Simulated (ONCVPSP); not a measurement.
# An ONCV potential for Mn, from input to tests

Aim: build the potential from the settings below, then test how well it stands in for the atom: other configurations, scattering, ghost states and the plane-wave cutoff that it needs.

Program: ONCVPSP 4.0.1. Reference atom: PBE, scalar-relativistic, spherical and spin-unpolarised. All values are calculated.

3 further runs of the same task are left out: 3 set aside as unsound or not needed.

## (1) Settings

Typed settings, in words:

```
element                 : manganese (Mn, Z = 25)
type                    : optimised norm-conserving Vanderbilt (ONCV)
frozen core             : [Ne]
valence charge          : 15
reference configuration : 3s2 3p6 3d5.5 4s1.5
partial waves           : 3s+4s: rc 1.30 bohr, ncon 4, nbas 9, qcut 9.1 1/bohr, 2 projectors; 3p: rc 1.25 bohr, ncon 4, nbas 9, qcut 10.7 1/bohr, 2 projectors, debl 0.8 Ha; 3d: rc 1.60 bohr, ncon 5, nbas 10, qcut 8.4 1/bohr, 2 projectors, debl 3.1 Ha
local potential         : polynomial inside 1.05 bohr (lpopt 5, dvloc0 0 Ha)
core correction         : Teter function, fcfact 2.75, rcfact 1.56
```

The nodes and maxima of the atom's own shells, from an earlier all-electron run, set the scale for the radii.

All-electron outer shells of the reference configuration (PBE, scalar-relativistic, ld1.x):

```
shell  level (eV)  outermost node (bohr)  outermost maximum (bohr)
   2p     -627.58                      –                      0.19
   3s      -83.54                   0.34                      0.74
   3p      -52.34                   0.31                      0.75
   3d       -4.89                      –                      0.77
   4s       -4.58                   1.06                      2.57
   4p       -1.13                   1.17                      3.60
```

## (2) Generating the potential

Mn.dat reads:

```
# ATOM AND REFERENCE CONFIGURATION
# atsym  z   nc   nv     iexc    psfile
  Mn 25.00    3    4        4      upf
#
#   n    l    f
    1    0    2.00
    2    0    2.00
    2    1    6.00
    3    0    2.00
    3    1    6.00
    3    2    5.50
    4    0    1.50
#
# PSEUDOPOTENTIAL AND OPTIMIZATION
# lmax
    2
#
#   l,   rc,      ep,       ncon, nbas, qcut
    0    1.30    0.00    4    9    9.10
    1    1.25    0.00    4    9   10.70
    2    1.60    0.00    5   10    8.40
#
# LOCAL POTENTIAL
# lloc, lpopt,  rc(5),   dvloc0
    4    5    1.05    0.00
#
# VANDERBILT-KLEINMAN-BYLANDER PROJECTORs
# l, nproj, debl
    0    2    1.70
    1    2    0.80
    2    2    3.10
#
# MODEL CORE CHARGE
# icmod, fcfact, rcfact
    3    2.75    1.56
#
# LOG DERIVATIVE ANALYSIS
# epsh1, epsh2, depsh
   -5.00    5.00    0.04
#
# OUTPUT GRID
# rlmax, drl
    6.00    0.01
#
# TEST CONFIGURATIONS
# ncnf
    4
# nvcnf
#   n    l    f
    4
    3    0    2.00
    3    1    6.00
    3    2    5.00
    4    0    2.00
#
    4
    3    0    2.00
    3    1    6.00
    3    2    5.00
    4    0    1.00
#
    4
    3    0    2.00
    3    1    6.00
    3    2    5.00
    4    0    0.00
#
    4
    3    0    2.00
    3    1    6.00
    3    2    6.00
    4    0    0.00
#
```

Started as:

```bash
$ oncvpsp.x < Mn.dat > Mn.out
```

Output in Mn.out (without the consistency checks and plot data):

```text
ONCVPSP  (Optimized Norm-Conservinng Vanderbilt PSeudopotential)
scalar-relativistic version 4.0.1

#   n    l    f        energy (Ha)
    1    0    2.00    -2.3619643E+02
    2    0    2.00    -2.7242498E+01
    2    1    6.00    -2.3063028E+01
    3    0    2.00    -3.0701470E+00
    3    1    6.00    -1.9233318E+00
    3    2    5.50    -1.7975637E-01
    4    0    1.50    -1.6841615E-01

Reference configufation results
  iterations    37
  all-electron total energy (Ha)   -1.15831347D+03

Begin loop to  construct optimized pseudo wave functions
and semi-local pseudopoentials for all angular momenta

Calculating optimized projector #   1

 for l=   0

    Fraction of norm inside rc  0.908956
    Optimizing pswf for qcut=   9.09 a_B^-1,  ecut=  41.36 Ha
    Residual kinetic energy error=  6.45D-06 Ha

    Energy error per electron        Cutoff
         Ha          eV             Ha
         0.01000     0.27211       22.11
         0.00100     0.02721       29.80
         0.00010     0.00272       35.33
         0.00001     0.00027       40.13

Calculating optimized projector #   2

 for l=   0

    Fraction of norm inside rc  0.030848
    Optimizing pswf for qcut=   9.09 a_B^-1,  ecut=  41.36 Ha
    Residual kinetic energy error=  2.43D-06 Ha

    Energy error per electron        Cutoff
         Ha          eV             Ha
         0.01000     0.27211        7.03
         0.00100     0.02721       24.52
         0.00010     0.00272       32.20
         0.00001     0.00027       38.07

WARNING wellstate: negative energy specified for n= 4 l=  1
WARNING scattering state with energy  0.25000000
WARNING will be used for the first projector

   Wellstate for l =  1  n =  4
     eigenvalue =   0.2500
     asymptotic potential =   0.7500
     half-point radius =  3.4737

Calculating optimized projector #   1

 for l=   1

    Fraction of norm inside rc  0.838900
    Optimizing pswf for qcut=  10.69 a_B^-1,  ecut=  57.17 Ha
    Residual kinetic energy error=  2.62D-08 Ha

    Energy error per electron        Cutoff
         Ha          eV             Ha
         0.01000     0.27211       23.47
         0.00100     0.02721       30.46
         0.00010     0.00272       36.60
         0.00001     0.00027       41.71

Calculating optimized projector #   2

 for l=   1

    Fraction of norm inside rc  0.052763
    Optimizing pswf for qcut=  10.69 a_B^-1,  ecut=  57.17 Ha
    Residual kinetic energy error=  6.48D-08 Ha

    Energy error per electron        Cutoff
         Ha          eV             Ha
         0.01000     0.27211       17.88
         0.00100     0.02721       25.30
         0.00010     0.00272       31.76
         0.00001     0.00027       36.94

   Wellstate for l =  2  n =  5
     eigenvalue =   2.9202
     asymptotic potential =   3.4202
     half-point radius =  2.9756

Calculating optimized projector #   1

 for l=   2

    Fraction of norm inside rc  0.743292
    Optimizing pswf for qcut=   8.39 a_B^-1,  ecut=  35.22 Ha
    Residual kinetic energy error=  5.81D-04 Ha

    Energy error per electron        Cutoff
         Ha          eV             Ha
         0.01000     0.27211       28.47
         0.00100     0.02721       34.04
         0.00010     0.00272      104.89
         0.00001     0.00027      149.10

Calculating optimized projector #   2

 for l=   2

    Fraction of norm inside rc  0.169447
    Optimizing pswf for qcut=   8.39 a_B^-1,  ecut=  35.22 Ha
    Residual kinetic energy error=  3.82D-03 Ha

    Energy error per electron        Cutoff
         Ha          eV             Ha
         0.01000     0.27211       32.19
         0.00100     0.02721       55.37
         0.00010     0.00272      166.43
         0.00001     0.00027      186.81

Construct Vanderbilt / Kleinmman-Bylander projectors

B matrix Hermiticity error, ll=   0
   1   2    2.3800E-04

  Orthonormal projector coefficients  1.1601E+01  1.7760E+00

B matrix Hermiticity error, ll=   1
   1   2    2.1695E-04

  Orthonormal projector coefficients  3.3624E+00  4.0071E-01

B matrix Hermiticity error, ll=   2
   1   2   -2.2652E-04

  Orthonormal projector coefficients -5.8531E+00 -2.4028E+00

Model core correction analysis
  based on d2Exc/dn_idn_j

d2excae - all-electron derivatives

   -4.244594D-02   -3.905273D-02   -2.621527D-02   -1.878238D-03
   -3.905302D-02   -3.714557D-02   -2.597653D-02   -2.277461D-03
   -2.621578D-02   -2.597682D-02   -2.348653D-02   -8.293617D-03
   -1.877987D-03   -2.276939D-03   -8.290884D-03   -3.215195D-02

d2excps - pseudofunction derivatives with no core correction

   -4.723863D-02   -4.085425D-02   -2.658805D-02   -2.340955D-03
   -4.085551D-02   -3.884809D-02   -2.730620D-02   -2.464117D-03
   -2.658836D-02   -2.730641D-02   -2.499620D-02   -8.147710D-03
   -2.340795D-03   -2.463611D-03   -8.144975D-03   -3.217773D-02

rms 2nd derivative error    1.561186E-03

rmatch, rhocmatch    0.4467   30.6658

Teter function model core charge with specified parameters

d2excps - pseudofunction derivatives with core correction

   -3.855287D-02   -3.649581D-02   -2.557445D-02   -1.782975D-03
   -3.649583D-02   -3.556289D-02   -2.640137D-02   -2.191601D-03
   -2.557458D-02   -2.640149D-02   -2.483228D-02   -8.075532D-03
   -1.782704D-03   -2.191073D-03   -8.072798D-03   -3.214260D-02

rms 2nd derivative error    1.454729E-03

Pseudoatom total energy -102.930715

Diagnostic tests using Vanderbilt-Kleinman-Bylander pseudopotentials
  1 or more projectors used as specified by nproj input data

   l    rcore       rmatch      e in        delta e   norm test  slope test

   0   1.3034317   1.3430067  -3.0701470   0.0000012   1.0001579   1.0001551
   0   1.3034317   1.3430067  -0.1684161   0.0000047   1.0000516   1.0000431

   1   1.2574780   1.2956577  -1.9233318   0.0000019   1.0001260   1.0001483
   1   1.2574780   1.2956577   0.2500000   0.0000483   1.0003256   1.0003256

   2   1.6070064   1.6557986  -0.1797564  -0.0000012   1.0000652   1.0000712
   2   1.6070064   1.6557986   2.9202436   0.0000620   1.0001244   1.0001244

 Testing for bound ghosts
   n   l    E NL Schr. Eq   E Basis Diag.   E Cutoff

   1   0       -3.070146       -3.070139    205.99
   2   0       -0.168411        0.023236    205.99

   2   1       -1.923330       -1.923207    250.27

   3   2       -0.179758       -0.176080    214.63

 Testing for highly-localized positive-energy ghosts
       l    <radius>/rc     E Basis Diag.   E Cutoff

Test configuration 0

   n   l     f        eae           eps        diff
   1   0  2.0000 -236.19642943
   2   0  2.0000  -27.24249840
   2   1  6.0000  -23.06302803
   3   0  2.0000   -3.07014699   -3.07014580    1.19D-06
   3   1  6.0000   -1.92333184   -1.92332998    1.85D-06
   3   2  5.5000   -0.17975637   -0.17975752   -1.15D-06
   4   0  1.5000   -0.16841615   -0.16841147    4.68D-06

    Total energies and differences
      AE_ref= -1.15831347D+03  AE_tst= -1.15831347D+03  dif=  0.00D+00
      PS_ref= -1.02930715D+02  PS_tst= -1.02930715D+02  dif=  1.42D-14
      PSP excitation error= -1.42D-14

Test configuration 1

   n   l     f        eae           eps        diff
   1   0  2.0000 -236.28156533
   2   0  2.0000  -27.33959878
   2   1  6.0000  -23.15901013
   3   0  2.0000   -3.15601129   -3.15519185    8.19D-04
   3   1  6.0000   -2.00626481   -2.00588993    3.75D-04
   3   2  5.0000   -0.24883309   -0.24787290    9.60D-04
   4   0  2.0000   -0.18768735   -0.18785773   -1.70D-04

    Total energies and differences
      AE_ref= -1.15831347D+03  AE_tst= -1.15829576D+03  dif=  1.77D-02
      PS_ref= -1.02930715D+02  PS_tst= -1.02913271D+02  dif=  1.74D-02
      PSP excitation error=  2.64D-04

Test configuration 2

   n   l     f        eae           eps        diff
   1   0  2.0000 -236.58646210
   2   0  2.0000  -27.63769634
   2   1  6.0000  -23.45768062
   3   0  2.0000   -3.45823770   -3.45792312    3.15D-04
   3   1  6.0000   -2.30896586   -2.30881240    1.53D-04
   3   2  5.0000   -0.54785911   -0.54728245    5.77D-04
   4   0  1.0000   -0.43650685   -0.43664583   -1.39D-04

    Total energies and differences
      AE_ref= -1.15831347D+03  AE_tst= -1.15798646D+03  dif=  3.27D-01
      PS_ref= -1.02930715D+02  PS_tst= -1.02603783D+02  dif=  3.27D-01
      PSP excitation error=  7.31D-05

Test configuration 3

   n   l     f        eae           eps        diff
   1   0  2.0000 -236.94529016
   2   0  2.0000  -27.98656573
   2   1  6.0000  -23.80738106
   3   0  2.0000   -3.81096504   -3.81162945   -6.64D-04
   3   1  6.0000   -2.66172490   -2.66209242   -3.68D-04
   3   2  5.0000   -0.89366356   -0.89371105   -4.75D-05

    Total energies and differences
      AE_ref= -1.15831347D+03  AE_tst= -1.15741322D+03  dif=  9.00D-01
      PS_ref= -1.02930715D+02  PS_tst= -1.02030391D+02  dif=  9.00D-01
      PSP excitation error= -7.57D-05

Test configuration 4

   n   l     f        eae           eps        diff
   1   0  2.0000 -236.39979399
   2   0  2.0000  -27.42648318
   2   1  6.0000  -23.24878283
   3   0  2.0000   -3.26948070   -3.26999011   -5.09D-04
   3   1  6.0000   -2.12636389   -2.12612010    2.44D-04
   3   2  6.0000   -0.39340349   -0.39386017   -4.57D-04

    Total energies and differences
      AE_ref= -1.15831347D+03  AE_tst= -1.15804537D+03  dif=  2.68D-01
      PS_ref= -1.02930715D+02  PS_tst= -1.02663092D+02  dif=  2.68D-01
      PSP excitation error=  4.71D-04
```

It took 5.2 s on 1 thread, shared host.

The projector energies used in the p channel were -1.923, 0.250 Ha; the program set a typed value aside.

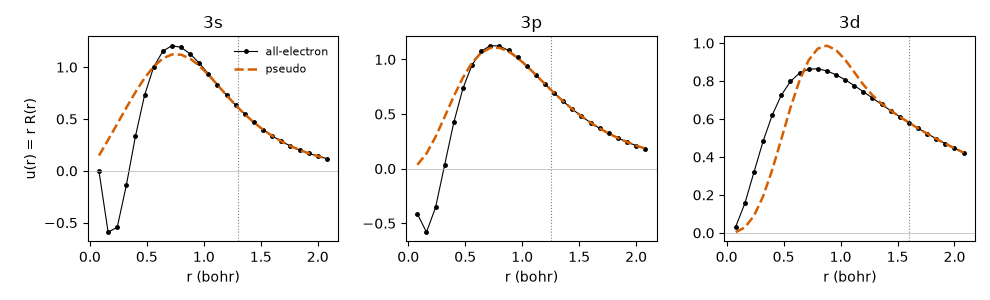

All-electron and pseudo partial waves (3s, 3p, 3d), with the matching radii dotted. The curves join 26 sampled radii, too few to resolve the innermost nodes.

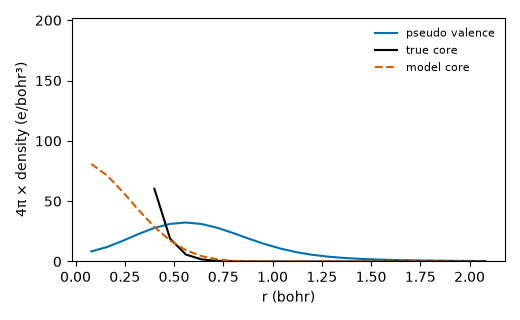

Valence density, true core and model core. The true core is left out near the nucleus, where the program caps it.

## (3) The configuration tests of the same run

Excitation and ionisation energies from 3s2 3p6 3d5.5 4s1.5, with the error of the potential.

| valence configuration | charge | ΔE all-electron (eV) | error AE − PS (meV) |
| --- | --- | --- | --- |
| 3s2 3p6 3d5 4s2 | 0 | 0.482 | +7.2 |
| 3s2 3p6 3d5 4s1 | +1 | 8.898 | +2.0 |
| 3s2 3p6 3d5 4s0 | +2 | 24.497 | -2.1 |
| 3s2 3p6 3d6 4s0 | +1 | 7.295 | +13 |

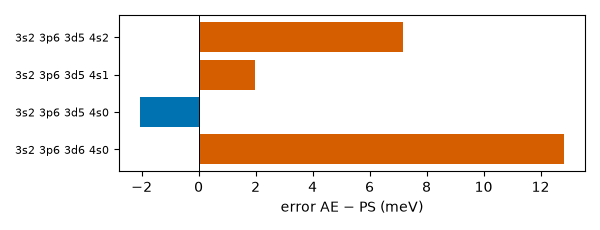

Error of the potential in each test configuration.

## (4) Does it scatter like the atom?

Taken from the files of the generation run. The phase is arctan(r·R′/R) of the radial function R, unwrapped, with energies in Ha. A pole is an energy at which the radial function vanishes at the test radius. The pseudo phase is shifted by a multiple of π to meet the all-electron one at the reference energy. Levels narrower than the energy grid can be missing from the poles. The last column is the largest difference on the grid between −0.5 and +0.5 Ha.

| channel | radius (bohr) | reference (Ha) | poles AE | poles PS | window around the reference with phases within 0.05 rad (Ha) | largest difference near zero (rad) |
| --- | --- | --- | --- | --- | --- | --- |
| s | 1.32 | -0.17 | -2.18 | -2.18 | the whole range | 0.000 |
| p | 1.27 | -1.92 | -0.67 | -0.67 | the whole range | 0.000 |
| d | 1.63 | -0.18 | 0.38 | 0.38 | the whole range | 0.000 |

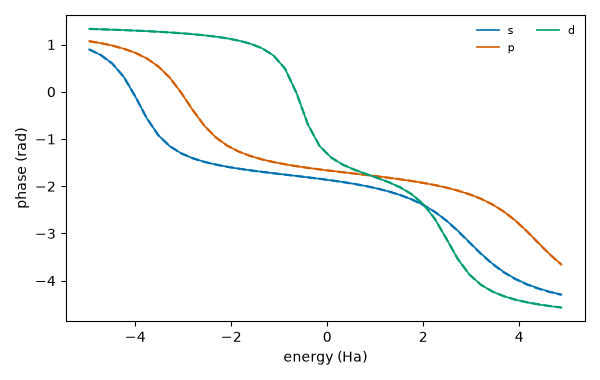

Phases by channel: all-electron solid, pseudo dashed.

## (5) Convergence and ghost test

From the same output: the cutoffs (Ha) at which the residual kinetic energy of the hardest occupied pseudo-wave falls to 1 and 0.1 mHa per electron are 34 Ha and 105 Ha.

The program's own ghost test: no bound ghost flagged; no localised positive-energy state flagged.

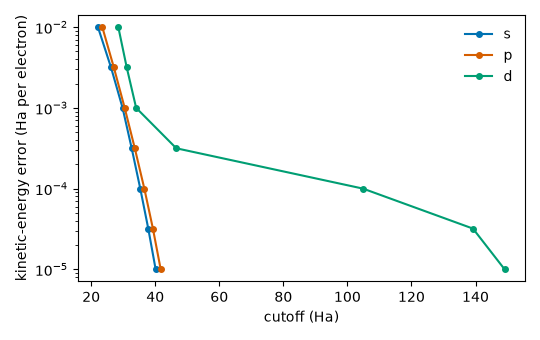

Convergence profile of the first projector's wave in each channel.

## (6) Results

```
                                                quantity                         value
  cutoffs for 1 and 0.1 mHa per electron, occupied waves              34 Ha and 105 Ha
                                            bound ghosts                    none found
                                          GHOST(+) flags            none at low energy
                            largest test error (AE − PS)  +13 meV, for 3s2 3p6 3d6 4s0
largest phase difference near zero energy, channels read                     0.000 rad
 rms error of d²Exc/dn², without and with the model core             1.56 and 1.45 mHa
                 projector energies reset by the program           p: -1.923, 0.250 Ha
```

**Reading.** The worst unpolarised test, 3s2 3p6 3d6 4s0, is off by 13 meV on 7.3 eV; by total energies transferability rates as good. The potential is of middling hardness: the looser tolerance needs 34 Ha. The tighter tolerance needs 105 Ha, and converged work needs a cutoff nearer that. It is free of bound ghosts as far as tested. Near zero energy the phases of the channels with partial waves agree within 0.001 rad. All of this concerns the isolated atom, not yet a solid.
